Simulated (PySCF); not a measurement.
**C6H5F3N2S (SMILES FC(F)(F)c1snnc1C1CC1): density, localisation and related maps**

The calculation's input:

```
{"job": {"kind": "nmr", "xc": "PBE0", "basis": "pcSseg-1"}, "charge": 0, "multiplicity": 1}
F      3.628245    -0.230441    -0.799253
C      2.344988    -0.557579    -0.607520
F      2.334479    -1.568709     0.281875
F      1.904433    -1.083919    -1.765896
C      1.520160     0.589666    -0.162101
S      2.133014     2.171584     0.098993
N      0.637372     2.701552     0.530946
N     -0.254245     1.819515     0.496106
C      0.159632     0.594797     0.113854
C     -0.766334    -0.529554     0.022688
C     -2.188602    -0.247366    -0.400872
C     -1.903311    -0.601643     1.014430
H     -0.317510    -1.458548    -0.301411
H     -2.667143    -0.973078    -1.039589
H     -2.434656     0.779298    -0.621364
H     -1.957452     0.185002     1.750298
H     -2.180067    -1.578547     1.378907
```

Command:

```sh
OMP_NUM_THREADS=1 python probes_run.py task.json out
```

Geometry: GFN2-xTB.

Theory: PBE0/pcSseg-1, SCF density, gas phase, non-relativistic in PySCF.

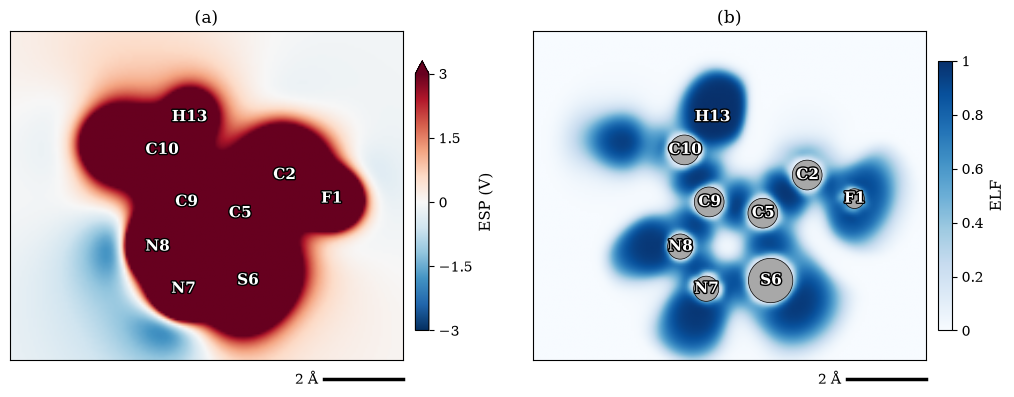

Figure 1. (a) electrostatic potential; (b) ELF on the plane of atoms C5, S6 and N7. Grey discs cover the atomic cores in the ELF map.

### What do the fields say about this system?

Atoms in the plane: F, C, S, N and H. N–N (1.25 Å): the ELF peaks at about 0.90 between the atoms: a covalent bond. C–F (1.34 Å): the ELF peaks at about 0.85 between the atoms: a polar covalent bond. C–N (1.35 Å): the ELF peaks at about 0.90 between the atoms (localised, covalent bonding). C–C (1.39 Å): the ELF peaks at about 0.95 between the atoms: localised, covalent bonding. S–N (1.64 Å): the ELF peaks at about 0.85 between the atoms; a covalent bond. The ELF also peaks beside N7, S6, N8 and F1, away from the bonds: lone-pair regions. In this plane, outside the dense part of the molecule, the potential is most negative (−1.9 V) near N7.

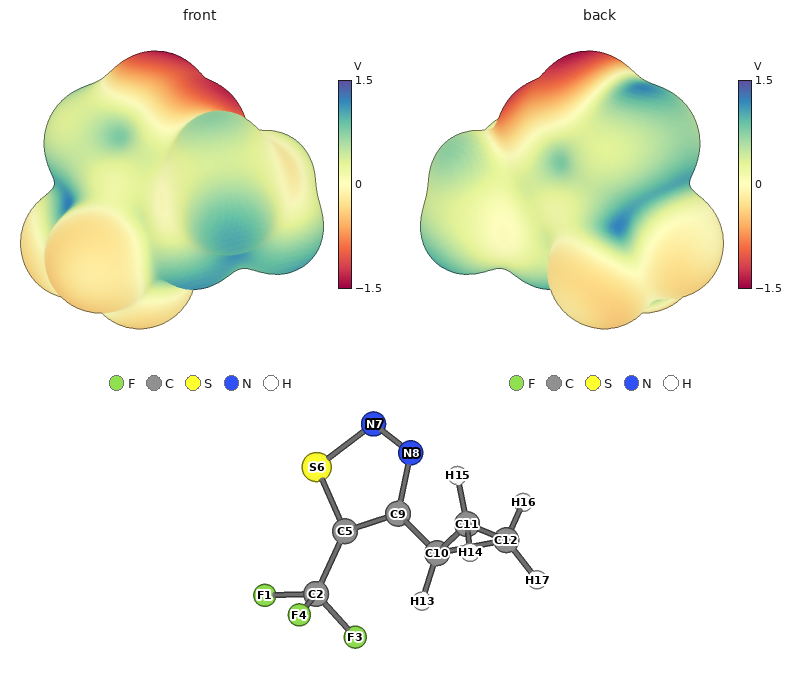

Figure 2. The electrostatic potential painted on the density surface at 0.002 e/bohr³, seen from the front and from behind; red is negative and blue positive. The bare structure is drawn below in the same view.

### Which sites attract a positive test charge, and which a negative one?

A positive charge is drawn to the negative regions and a negative charge to the positive ones. The most negative region (about −1.4 V) lies over N7, the most positive (about +1.1 V) over the C, H and S atoms. N7 is a likely acceptor of a hydrogen bond.

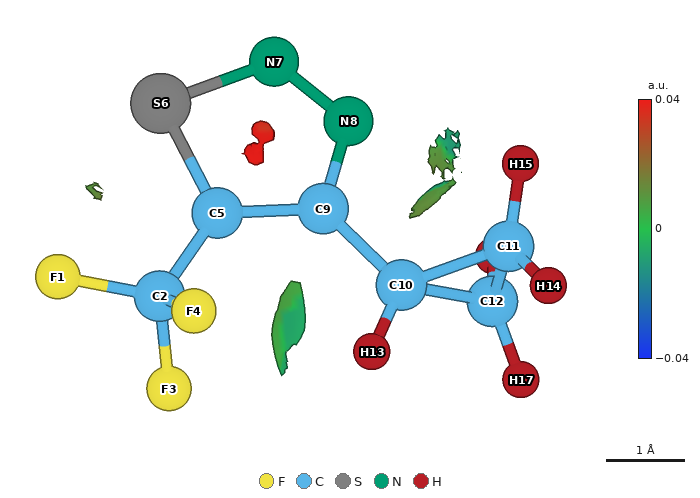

Figure 3. Non-covalent interaction (NCI) plot: the surface where the reduced density gradient is 0.5, for densities under 0.05 a.u., coloured by sign(λ₂)ρ; seen at a tilt.

### Which non-covalent interactions does the plot reveal?

Between H13 and C10 on one side and F4 and C2 on the other: a weak contact, attractive (blue-green) on one side and crowded (olive to red) on the other; near H15, N8 and C11: mostly steric crowding (olive to red); near H16, N8 and C12: mostly steric crowding (olive to red); inside the ring or cage of C5, S6, N7, N8 and C9: steric crowding (red).

Time and hardware: the PBE0/pcSseg-1 NMR shielding run behind this (17 atoms in its input) took 3 min of wall time on one thread (processor not recorded).
